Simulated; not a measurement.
**H$_{7}$NSi$_{2}$ (SMILES N[SiH2][SiH3]): density, localisation and related maps**

```xyz
10

N    -0.8522    0.5681   -1.8726
Si   -1.8136   -0.7961   -1.3812
Si   -2.3562   -0.8475    0.9132
H    -1.2801    1.4880   -1.8531
H     0.1047    0.6252   -1.5398
H    -3.0870   -0.7699   -2.1661
H    -1.0537   -2.0413   -1.7134
H    -3.1254    0.3818    1.2918
H    -3.1794   -2.0445    1.2789
H    -1.1068   -0.8695    1.7407
```

Geometry: PBE0-D3(BJ)/def2-SVP.

Method: isolated molecule in a Gaussian basis; Kohn-Sham density functional theory, functional PBE0.

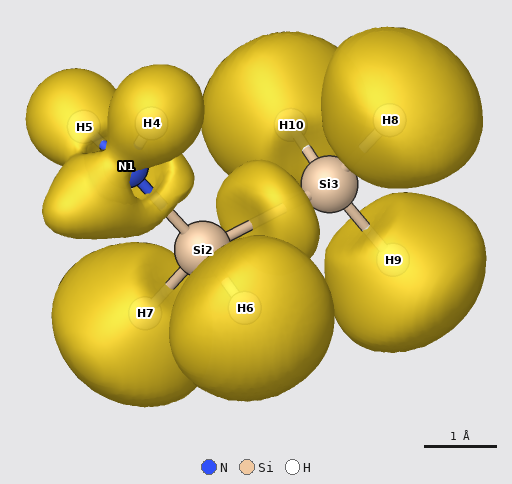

Figure 1. Isosurface of the electron localisation function at 0.8 (yellow), seen at a tilt. Only the valence region is drawn (cores and ρ < 0.01 e/Å³ removed).

Q: Where are the electrons localised?

A: At this value the surface marks out one region between bonded Si–Si atoms (shared pairs), five regions around hydrogen nuclei and one joined region spread over several atoms (H, N), in which their bonds and any lone pairs are merged. Profiles from the grid: Si–N (1.74 Å): the ELF peaks at about 0.90 between the atoms, as expected for a polar covalent bond. Si–Si (2.36 Å): the ELF peaks at about 1 between the atoms; localised, covalent bonding.

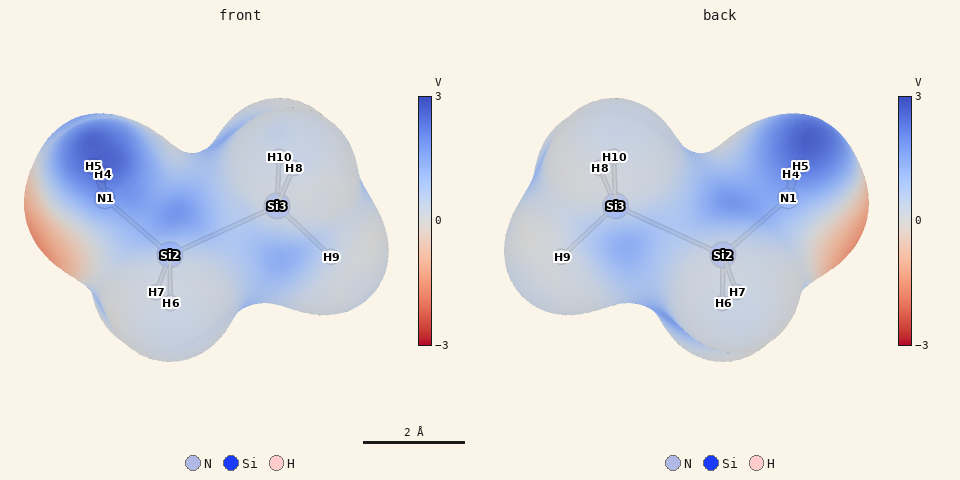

Figure 2. The electrostatic potential painted on the density surface at 0.004 e/bohr³, seen from the front and from behind; red is negative and blue positive.

Q: Which sites attract a positive test charge, and which a negative one?

A: A positive charge is drawn to the negative regions and a negative charge to the positive ones. The most negative region (about −1.5 V) lies over N1, the most positive (about +2.7 V) over H4 and H5. N1 is a likely acceptor of a hydrogen bond.

Q: What dipole moment does the calculation give?

A: Its dipole moment is 1.16 D.

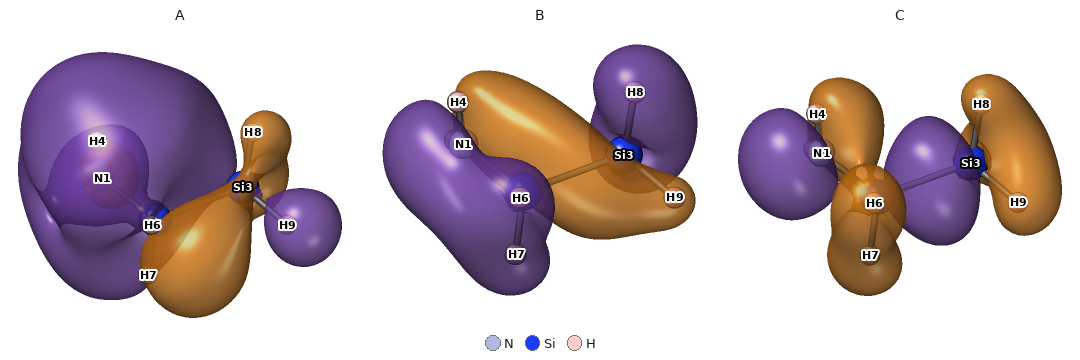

Figure 3. Three frontier orbitals at ±0.05 Å⁻³ᐟ² (orange and purple are the two phases), in no order.

Q: Order the three orbitals by energy and name them.

A: B is the HOMO−1 (−9.05 eV). By Hirshfeld shares it lies mainly on N1 (about 30 %), Si2 (about 25 %) and Si3 (about 20 %). C is the HOMO (−7.07 eV). Its weight (Hirshfeld) is mainly on N1 (about 40 %), Si3 (about 20 %) and Si2 (about 20 %). A is the LUMO (−0.39 eV). By Hirshfeld shares it lies mainly on Si2 (about 30 %), Si3 (about 15 %), H4 (about 10 %), H5 (about 10 %) and N1 (about 10 %).

Q: What is the HOMO–LUMO gap?

A: 6.68 eV between the orbital energies.

The run behind this (10 atoms in its input) took 4.5 s of wall time on 2 threads of Arm Neoverse V1. The command was `dft run input.yaml --threads 2 --pin off --max-ram 4350MiB --events-out events.jsonl --progress --plain --runs-dir runs`. The host was shared, and the program was a development build.
